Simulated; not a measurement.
# Magnetic state of linear V chain, spacing 2.466 A from several starts

A self-consistent run ends on one state, which hangs on the start. Several orders of linear V chain, spacing 2.466 A are therefore started and their energies compared.

Method: PBE; plane-wave spin-polarised DFT, collinear, default PAW files, self-consistent single point.

### 1. The structure

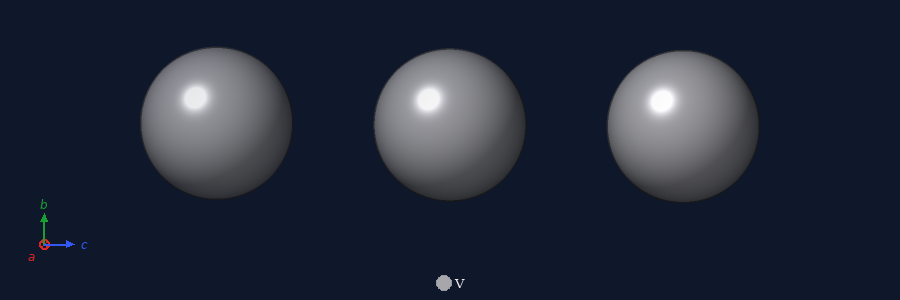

The starting structure, seen from the side, with the c axis across the page (vanadium grey). 1×1×2 cells are drawn. Some periodic images of atoms are drawn too.

The cell holds 1 atom: 1 V. Its edges and angles: a = 12.000 Å, b = 12.000 Å, c = 2.466 Å, α = 90.0°, β = 90.0°, γ = 90.0°. model lattice. Vacuum lies along a and b. The structure's axis is c.

Structure file:

```cif
data_structure
_symmetry_space_group_name_H-M 'P 1'
_symmetry_Int_Tables_number 1
_cell_length_a 12.0000
_cell_length_b 12.0000
_cell_length_c 2.4660
_cell_angle_alpha 90.000
_cell_angle_beta 90.000
_cell_angle_gamma 90.000
_cell_volume 355.10
loop_
_atom_site_label
_atom_site_type_symbol
_atom_site_fract_x
_atom_site_fract_y
_atom_site_fract_z
_atom_site_occupancy
V1 V 0.50000 0.50000 0.00000 1
```

### 2. Start 1: ferro +

A self-consistent run from these starting moments shows which magnetic state they lead to.

All moments start parallel, the simplest order.

Contents of input.yaml:

```yaml
crystal:
  lattice:
    - [12.0, 0.0, 0.0]
    - [0.0, 12.0, 0.0]
    - [0.0, 0.0, 2.466]
  atoms:
    - { symbol: V, position: [0.5, 0.5, 0.0], spin: 1.5 }
magnetization:
  spin_polarized: true
kpoints:
  mp_grid: { grid: [1, 1, 18] }
hamiltonian:
  xc: pbe
scf:
  occupations: { method: fermi_dirac, width: 0.1 }
  lower_state_search: "off"
checkpoint:
  write: ground.run
  compress: false
  write_wavefunctions: false
  write_every: 100000
output:
  write_density: true
  write_potential: true
  elf: true
  volumetric_format: npy
```

Run with:

```sh
$ dft run input.yaml --threads 4 --pin off --max-ram 8192MiB --backend cpu --events-out ev --progress --plain --runs-dir out
```

Numbers of over 12 decimals in the logs are rounded to 6 here.

The log of the run:

```text
Engine: dft, x86_64-unknown-linux-gnu
Pseudopotentials: kind: paw
Pseudopotential: V, paw, valence charge 13, recommended cutoff 420 eV (normal), V.paw
Functional definition: PBE
  parameter kappa = 0.804
  parameter beta = 0.066725
  exchange = pbe_x(kappa = kappa, mu = beta*pi^2/3)
  correlation = pbe_c(beta = beta)
Crystal: 1 atoms, lattice volume = 355.104 Å³
Basis set: ecut = 420 eV, 6937 PW (Γ)
Bands: 12, of which v1, the nominal top of the filled ones, is band 7 counted from 1 (6 counted from 0)
Symmetry: 16 space group operations
Space group: P4/mmm (ITA 123), of the structure as read, at distance tolerance 7.1e-5 Å
Magnetic group: BNS 123.339 (UNI 999), of the structure as read, at distance tolerance 7.1e-5 Å
k-points: 10 of 18
Non-local potential: V, projectors of the file, l = 0: 3, l = 1: 2, l = 2: 3, l = 3: 1
PAW form: soft (Blöchl's): semilocal exchange-correlation on the pseudo side does not see the compensation charge
PAW one-centre angular grid: V, 590 points (default); XC on 64 Gauss nodes
Initial density: superposition of atomic densities (neutral atoms: chi_scale 0, normalization atom)
Starting moments: Σ|m| = 1.5 μB on 1 of 1 site
Initial wavefunctions: pseudopotential atomic-orbital guess
Functional: x = pbe(κ = 0.804, μ = 0.219515), c = pbe(β = 0.066725)
SCF iter   1: F=—  HF=-2908.919499 eV  |F-HF|=—  |Δ(HF+E_count)|=         —  Δρ=1.64e-2 (↑1.64e-2 ↓1.32e-2)  dr2=4.39e0  dr2_m=1.32e-1  M=2.138 μB ∫|m|=2.138 μB  β_m=1.00  ethr=3.10e-3  ⟨swp⟩=6.7  Hψ=1640  notcnv=0
preconditioner: auto → LDOS  [metal: Δε(μ)=0.052 eV  Ē_g=3.619 eV  σ=0.100 eV  W_gap=0.13  n_scr=28 (ndim 8)  ℏωp=4.4 eV  f_vac=0.788  D(μ)=4.35/eV (n_scr^D=24)]
spin=Collinear: LDOS preconditioning applied to the charge; magnetization (m = ρ↑ − ρ↓) channel mixes plain (no charge-response kernel on spin).
SCF iter   2: F=—  HF=-2908.609715 eV  |F-HF|=—  |Δ(HF+E_count)|=   3.10e-1  Δρ=1.67e-2 (↑1.67e-2 ↓4.27e-3)  dr2=2.47e0  dr2_m=1.87e-1  M=2.694 μB ∫|m|=2.695 μB  β_m=1.00  ethr=3.10e-3  ⟨swp⟩=2.5  Hψ=560  notcnv=0
SCF iter   3: F=—  HF=-2908.194673 eV  |F-HF|=—  |Δ(HF+E_count)|=   4.15e-1  Δρ=8.32e-3 (↑8.32e-3 ↓3.18e-3)  dr2=5.51e-1  dr2_m=5.67e-2  M=3.048 μB ∫|m|=3.049 μB  β_m=1.00  ethr=3.10e-3  ⟨swp⟩=2.5  Hψ=422  notcnv=0
SCF iter   4: F=—  HF=-2908.152705 eV  |F-HF|=—  |Δ(HF+E_count)|=   4.20e-2  Δρ=2.72e-3 (↑2.72e-3 ↓2.18e-3)  dr2=5.63e-2  dr2_m=1.14e-2  M=3.214 μB ∫|m|=3.214 μB  β_m=1.00  ethr=3.10e-3  ⟨swp⟩=2.6  Hψ=418  notcnv=0
SCF iter   5: F=—  HF=-2908.239954 eV  |F-HF|=—  |Δ(HF+E_count)|=   8.72e-2  Δρ=2.01e-3 (↑2.01e-3 ↓1.64e-3)  dr2=8.37e-3  dr2_m=7.01e-3  M=3.368 μB ∫|m|=3.369 μB  β_m=1.00  ethr=4.33e-4  ⟨swp⟩=2.9  Hψ=448  notcnv=0
SCF iter   6: F=—  HF=-2908.277209 eV  |F-HF|=—  |Δ(HF+E_count)|=   3.73e-2  Δρ=3.47e-3 (↑3.47e-3 ↓2.66e-3)  dr2=5.61e-3  dr2_m=2.89e-2  M=3.601 μB ∫|m|=3.602 μB  β_m=1.00  ethr=6.44e-5  ⟨swp⟩=2.5  Hψ=431  notcnv=0
SCF iter   7: F=—  HF=-2908.298009 eV  |F-HF|=—  |Δ(HF+E_count)|=   2.08e-2  Δρ=3.75e-3 (↑3.75e-3 ↓2.39e-3)  dr2=2.15e-2  dr2_m=2.41e-2  M=3.812 μB ∫|m|=3.812 μB  β_m=1.00  ethr=4.32e-5  ⟨swp⟩=1.6  Hψ=277  notcnv=0
SCF iter   8: F=—  HF=-2908.327446 eV  |F-HF|=—  |Δ(HF+E_count)|=   2.94e-2  Δρ=4.48e-3 (↑4.48e-3 ↓2.26e-3)  dr2=6.02e-2  dr2_m=1.84e-2  M=3.973 μB ∫|m|=3.973 μB  β_m=1.00  ethr=4.32e-5  ⟨swp⟩=1.9  Hψ=296  notcnv=0
SCF iter   9: F=—  HF=-2908.350790 eV  |F-HF|=—  |Δ(HF+E_count)|=   2.33e-2  Δρ=4.50e-3 (↑4.50e-3 ↓2.29e-3)  dr2=9.47e-2  dr2_m=8.07e-3  M=4.051 μB ∫|m|=4.052 μB  β_m=1.00  ethr=4.32e-5  ⟨swp⟩=1.2  Hψ=304  notcnv=0
SCF iter  10: F=—  HF=-2908.364172 eV  |F-HF|=—  |Δ(HF+E_count)|=   1.34e-2  Δρ=4.20e-3 (↑4.20e-3 ↓2.33e-3)  dr2=1.11e-1  dr2_m=4.07e-3  M=4.083 μB ∫|m|=4.084 μB  β_m=1.00  ethr=4.32e-5  ⟨swp⟩=1.6  Hψ=278  notcnv=0
[...]
Mixer restart at iter 11: flushing history
spin-set hold released at iteration 11 (site moments contracting): the magnetisation degrees of freedom join the quasi-Newton model from the next iteration; the mixer history was flushed
SCF iter  12: F=—  HF=-2908.358970 eV  |F-HF|=—  |Δ(HF+E_count)|=   1.20e-2  Δρ=1.78e-3 (↑1.15e-3 ↓1.78e-3)  dr2=2.45e-2  dr2_m=7.65e-4  M=4.055 μB ∫|m|=4.056 μB  β_m=0.42  ethr=4.32e-5  ⟨swp⟩=2.0  Hψ=454  notcnv=0
SCF iter  13: F=—  HF=-2908.359642 eV  |F-HF|=—  |Δ(HF+E_count)|=   6.71e-4  Δρ=9.75e-4 (↑7.56e-4 ↓9.75e-4)  dr2=1.69e-3  dr2_m=2.22e-3  M=4.031 μB ∫|m|=4.031 μB  β_m=0.71  ethr=4.32e-5  ⟨swp⟩=3.0  Hψ=476  notcnv=0
SCF iter  14: F=—  HF=-2908.362240 eV  |F-HF|=—  |Δ(HF+E_count)|=   2.60e-3  Δρ=2.86e-4 (↑2.86e-4 ↓1.13e-4)  dr2=2.63e-4  dr2_m=7.78e-5  M=4.035 μB ∫|m|=4.036 μB  β_m=0.64  ethr=1.30e-5  ⟨swp⟩=2.1  Hψ=375  notcnv=0  defer=1
SCF iter  15: F=—  HF=-2908.362274 eV  |F-HF|=—  |Δ(HF+E_count)|=   3.33e-5  Δρ=8.68e-5 (↑8.68e-5 ↓2.95e-5)  dr2=1.56e-5  dr2_m=9.19e-6  M=4.037 μB ∫|m|=4.038 μB  β_m=0.82  ethr=2.02e-6  ⟨swp⟩=2.1  Hψ=301  notcnv=0  defer=1
SCF iter  16: F=—  HF=-2908.362354 eV  |F-HF|=—  |Δ(HF+E_count)|=   8.07e-5  Δρ=1.11e-5 (↑1.11e-5 ↓9.32e-6)  dr2=1.57e-7  dr2_m=2.85e-7  M=4.040 μB ∫|m|=4.041 μB  β_m=0.91  ethr=1.20e-7  ⟨swp⟩=2.8  Hψ=370  notcnv=0  defer=1
SCF iter  17: F=—  HF=-2908.362356 eV  |F-HF|=—  |Δ(HF+E_count)|=   2.03e-6  Δρ=8.95e-6 (↑8.95e-6 ↓4.07e-6)  dr2=2.00e-7  dr2_m=1.10e-7  M=4.041 μB ∫|m|=4.042 μB  β_m=0.95  ethr=7.69e-10  ⟨swp⟩=6.2  Hψ=1125  notcnv=0
iter 18 met the thresholds in force, and the SCF goes on: an eigenvalue changes by 1.52 meV, over its tolerance of 0.50 meV (output.eigenvalues, Limitations)
SCF iter  18: F=-2908.362357 eV  HF=-2908.362357 eV  |F-HF|=3.14e-8  |Δ(HF+E_count)|=   1.83e-7  Δρ=4.18e-6 (↑4.18e-6 ↓1.52e-6)  dr2=6.08e-8  dr2_m=1.60e-8  M=4.041 μB ∫|m|=4.042 μB  β_m=0.81  ethr=7.69e-10  ⟨swp⟩=1.4  Hψ=696  notcnv=0
SCF iter  19: F=-2908.362357 eV  HF=-2908.362357 eV  |F-HF|=5.88e-10  |Δ(HF+E_count)|=   2.04e-8  Δρ=5.25e-7 (↑5.25e-7 ↓2.92e-7)  dr2=7.04e-10  dr2_m=3.89e-10  M=4.041 μB ∫|m|=4.042 μB  ethr=4.68e-10  ⟨swp⟩=1.3  Hψ=701  notcnv=0
SCF 1 converged in 19 iterations: F = -2908.362357 eV  dr2 = 7.04e-10
  greatest PAW one-centre occupation: 0.999 electrons in one spin orbital (limit 2), on the V atom at site 0 (counted from 0), in its partial waves of l = 0
WARN: The output density's exchange-correlation potential varies sharply where the density is thin. Do not read a vacuum level from v_tot or v_xc, or from such a field of the output density. On a cell that repeats whose density bears no net charge and no dipole along the vacuum's axis use v_es (v_loc + v_h of the components); under efield.dipole_correction with no amplitude use v_es + v_field, which holds any externa [...]
SCF converged after 19 iterations
an eigenvalue changed by more than its tolerance at an iteration that met the thresholds in force, so the SCF went on 1 time: the last check found none over its tolerance
Magnetization: 4.0413 μB (8.5207 up, 4.4793 down)
Absolute magnetization: 4.0420 μB (∫|ρ↑−ρ↓|, with the PAW one-centre terms)
Spin contamination: 0.0009 ħ² per cell (⟨S²⟩ above its minimum at these occupations)
Per-site moments (μB) at R_I (Å): [(2.788629, 1.017225)]
Free energy (F): -2908.362357 eV
Harris-Foulkes:  -2908.362357 eV  (|F-HF|=5.88e-10)
Internal energy: -2908.269525 eV  (E = F + TS)
E sigma→0 (E₀):  -2908.315941 eV
Entropy (-TS):   -0.092832 eV (-92.832 meV/atom)
Fermi energy:    -2.782946 eV
--- Per-component energies (eV) ---
  E_band       = -393.167684
  E_kinetic    = 332.870032
  E_local      = -3904.883212  (includes V_loc(G=0)·N_el)
  E_nonlocal   = -35.786134
  E_hartree    = 1790.117920
  E_xc         = -125.994221
  E_vxc        = -159.344378  (∫ρ·V_xc dr)
  E_paw        = -1118.387607  (= ΣΔE_a)
  E_vpaw       = -206.258452  (= ΣTr[D̂ρ^β])
  E_aug_tail   = 0.000277  (compensation charges beyond the density's cutoff)
  E_ewald      = 153.793421
  E_smearing   = -0.092832  (= −TS)
  E_closure    = 0.000000  (closes the sum)
  Σ components = -2908.362357   (vs F -2908.362357, Δ=0.00e0)
--- Band table (eV; the first three rows and the last of 20) ---
  k-point 0 ↑: bands = [... 3 lower, -41.2780, -6.6202, -4.5393, -3.6327, -3.6327, -2.0678, -2.0678, -1.5976, ... 1 higher]
  k-point 1 ↑: bands = [... 3 lower, -41.3079, -6.4941, -4.4819, -3.6064, -3.6064, -2.3043, -2.3043, -1.3802, ... 1 higher]
  k-point 2 ↑: bands = [... 3 lower, -41.3936, -6.1231, -4.3123, -3.5304, -3.5304, -2.7174, -2.7174, -1.0003, ... 1 higher]
  k-point 9 ↓: bands = [... 3 lower, -38.4627, -2.4193, -2.4193, 0.2265, 0.2266, 0.2845, 1.4999, 5.4612, ... 1 higher]
```

Elapsed: 2.9 s, on 4 threads of AMD EPYC 7R13 (Zen 3), shared host; peak memory 0.61 GiB; 9.9 s of CPU time.

Site moment by atom:

```csv
atom,site moment (μB)
V1,2.79
```

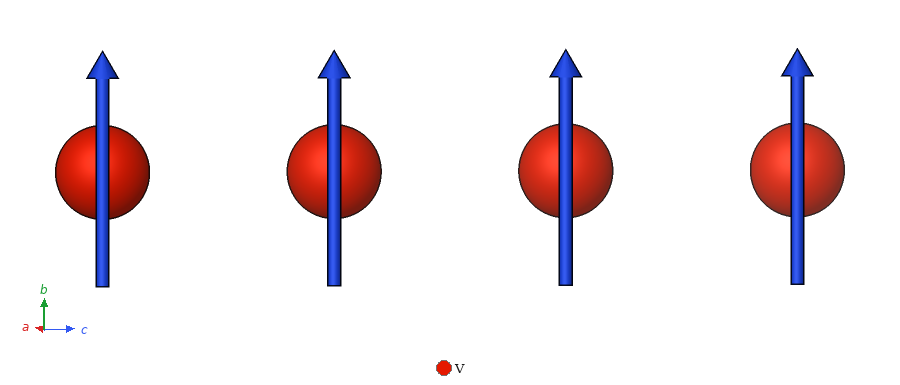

Site moment as arrows, the longest 2.79 μB. Up and down stand for the sign. Arrows give size and sign along the axis of quantisation, drawn up and down the page. 1×1×3 cells are drawn. Some periodic images of atoms are drawn too.

The run ends ferromagnetic, with moments up to 2.79 μB.

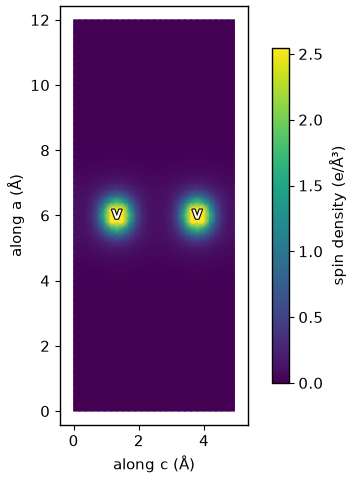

Spin density in the ca plane at fractional y = 0.500, with atoms of V within 0.2 Å of it. The map starts off the cell's origin, so that atoms lie inside it.

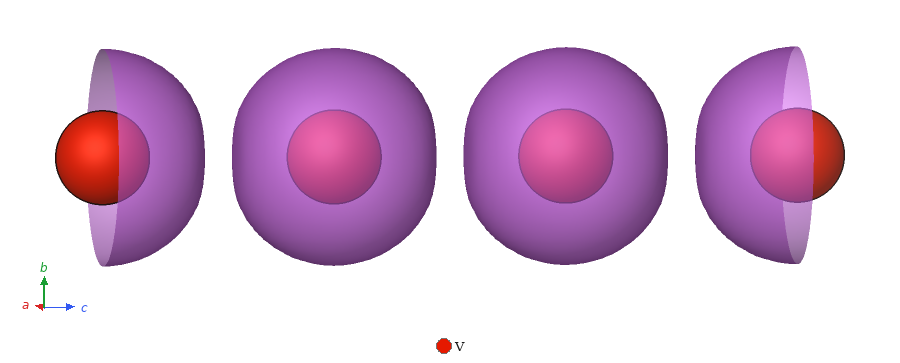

Surface of spin density = 0.12 e/Å³, which holds about 70 % of the integral of its size. 1×1×3 cells are drawn.

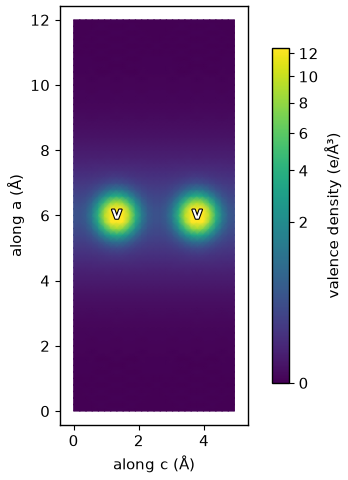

Valence density in the ca plane at fractional y = 0.500, with atoms of V within 0.2 Å of it. It is the smooth field of the valence electrons, not physical close to the nuclei. The map starts off the cell's origin, so that atoms lie inside it. The colour scale is stretched toward low values.

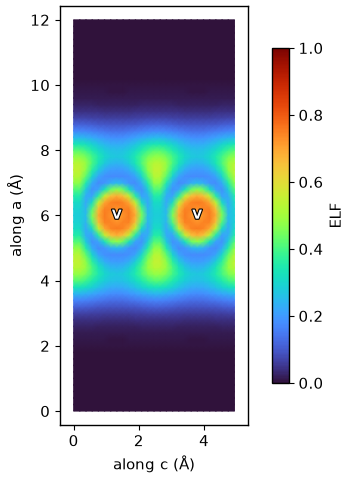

ELF in the ca plane at fractional y = 0.500, with atoms of V within 0.2 Å of it. It is the smooth field of the valence electrons, not physical close to the nuclei. The map starts off the cell's origin, so that atoms lie inside it.

### 3. Start 2: antiferro q=(0,0,1/2) +−

Wavevectors q are in fractions of the reciprocal vectors of the first cell as typed.

Opposed moments come next; the k mesh has the same density, so that energies compare.

This order needs a doubled cell of 2 atoms.

input.yaml, the sections that differ from step 2:

```yaml
crystal:
  lattice:
    - [12.0, 0.0, 0.0]
    - [0.0, 12.0, 0.0]
    - [0.0, 0.0, 4.932]
  atoms:
    - { symbol: V, position: [0.5, 0.5, 0.0], spin: 1.5 }
    - { symbol: V, position: [0.5, 0.5, 0.5], spin: -1.5 }
kpoints:
  mp_grid: { grid: [1, 1, 9] }
# magnetization, hamiltonian, scf, checkpoint: as in step 2
# output: removed
```

The log of the run:

```text
[...]
Crystal: 2 atoms, lattice volume = 710.208 Å³
Basis set: ecut = 420 eV, 13881 PW (Γ)
Bands: 19, of which v1, the nominal top of the filled ones, is band 13 counted from 1 (12 counted from 0)
Symmetry: 16 space group operations
[...]
k-points: 5 of 9
[...]
Starting moments: Σ|m| = 3 μB on 2 of 2 sites
Starting magnetic order: antiferromagnet; a translation exchanges its spin sublattices: spin-degenerate at every k-point
[...]
SCF iter   1: F=—  HF=-5818.152893 eV  |F-HF|=—  |Δ(HF+E_count)|=         —  Δρ=1.88e-2 (↑1.88e-2 ↓1.88e-2)  dr2=8.21e0  dr2_m=1.20e0  M=0.000 μB ∫|m|=4.962 μB  β_m=1.00  ethr=3.10e-3  ⟨swp⟩=6.0  Hψ=438  notcnv=0
[...]
SCF iter  20: F=-5816.830694 eV  HF=-5816.830694 eV  |F-HF|=3.65e-9  |Δ(HF+E_count)|=   3.64e-6  Δρ=1.15e-6 (↑1.15e-6 ↓1.15e-6)  dr2=6.66e-9  dr2_m=4.27e-9  M=0.000 μB ∫|m|=6.086 μB  ethr=3.85e-10  ⟨swp⟩=1.4  Hψ=277  notcnv=0
The SCF converged. Along the directions that its mixing steps explored, a Ritz value of the dielectric operator 1 − χ₀K read negative at each of the last 4 readings (its real part and the size of its imaginary part sum to between -0.65 and -0.43).
SCF 1 converged in 20 iterations: F = -5816.830694 eV  dr2 = 6.66e-9
[...]
No search for a lower state was made along the close's negative reading: the deck asks for none (scf.lower_state_search: off) (following: asked_to_warn; scf.lower_state_search in the input reference).
SCF converged after 20 iterations
Magnetization: 0.0000 μB (13.0000 up, 13.0000 down)
Absolute magnetization: 6.0856 μB (∫|ρ↑−ρ↓|, with the PAW one-centre terms)
[...]
Per-site moments (μB) at R_I (Å): [(2.367703, 1.017225), (-2.367703, 1.017225)]
Free energy (F): -5816.830694 eV
[...]
Internal energy: -5816.475737 eV  (E = F + TS)
E sigma→0 (E₀):  -5816.653215 eV
Entropy (-TS):   -0.354957 eV (-177.479 meV/atom)
Fermi energy:    -2.929059 eV
[...]
```

Wall time 2.5 s (4 threads); peak memory 0.89 GiB; 8.8 s of CPU time.

Site moment by atom:

```csv
atom,site moment (μB)
V1,2.37
V2,-2.37
```

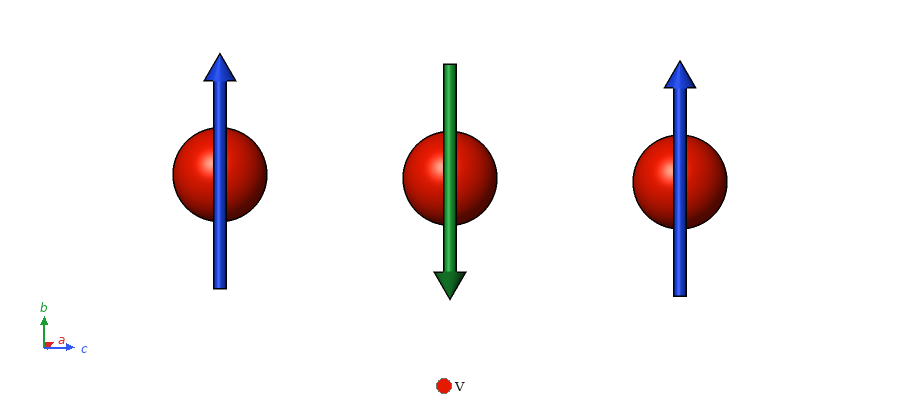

Site moment as arrows, the longest 2.37 μB. Up and down stand for the sign. Arrows give size and sign along the axis of quantisation, drawn up and down the page. The two directions have two colours. Some periodic images of atoms are drawn too.

The run ends antiferromagnetic, with moments up to 2.37 μB, 53.0 meV an atom below the first run in free energy.

### 4. The states side by side

Lowest of the starts tried; no proof of the ground state. Ranking, by row:

```csv
typed order,final state,order kept,energy over the lowest (meV an atom),energy (meV a magnetic atom),largest moment (μB),net moment (μB a cell),atoms
"antiferro q=(0,0,1/2) +-",antiferromagnetic,yes,0,0,2.368,0,2
ferro +,ferromagnetic,yes,52.99,52.99,2.789,4.041,1
```

### 5. Outcome

| Property | Result |
| --- | --- |
| lowest state found | antiferromagnetic (typed antiferro q=(0,0,1/2) +−) |
| largest site moment in that state | 2.37 μB |
| net moment a cell in that state | 0 μB |
| next state | ferromagnetic, 53.0 meV a magnetic atom higher |

In words: Of the runs that finished, the antiferromagnetic state from the start «antiferro q=(0,0,1/2) +−» lies lowest, with moments up to 2.37 μB, 53 meV a magnetic atom below the next, a ferromagnetic state. A coupling run on the lowest state with moments reads a negative rotation (-141 meV a cell at q = (0.00, 0.00, 0.36) of its cell, a point of a coarse mesh), so another order, collinear or not, may lie lower; for orders in the ranking the self-consistent energies outweigh this reading. These are free energies at a smearing of 0.1 eV; extrapolated to zero width the step to the next state is 10.7 meV a magnetic atom.

**Limits.** Only free energies at a smearing of 0.1 eV are compared; with states at the Fermi level the differences shift at zero width. Only 2 distinct collinear end states were compared; further patterns, canted and longer-period orders are not in the ranking. The program's own search for lower states was off in the run that this rests on.

[Logs and program files are shortened in this print: banners, set-up blocks, solver, clock and traceback lines can be left out without a mark of their own.]

[Logs are printed without paths, hosts, clocks, repeated set-up lines and the standing remarks that a program may print on its own settings, such as how far it seeks lower states.]

[Hosts, paths, dates, database ids (printed as entryN), source tags and the programs' standing remarks are cut or masked in the printed files.]

[Where a cell is said to come from a database of computed structures, the database is the Materials Project.]
